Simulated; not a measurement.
System: Es⁺ (Z = 99, 98 electrons), configuration [Rn] 5f11 7s1. All runs are scalar-relativistic and spherical, computed with the in-house radial solver. Wanted, and plotted below: the eigenvalue (eV) of the 7s orbital by 8 methods.

The deepest is LDA (VWN5) (−9.77) and the shallowest TASK exchange + PW92 (−8.64), a spread of 1.13 eV. In order (eV): LDA (VWN5) (−9.77), BP86 (−9.65), HCTH/407 (−9.43), Wu-Cohen GGA (−9.39), RPBE (−9.30), OLYP (−9.06), exchange-only LDA (−8.83), TASK exchange + PW92 (−8.64).

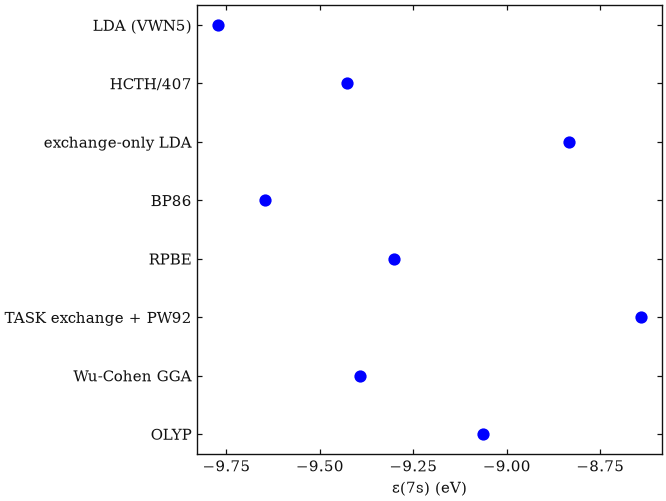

Cost: 8 timed runs behind this needed 0.18 to 0.21 s of wall time each (median 0.2 s), on one thread (processor not recorded).
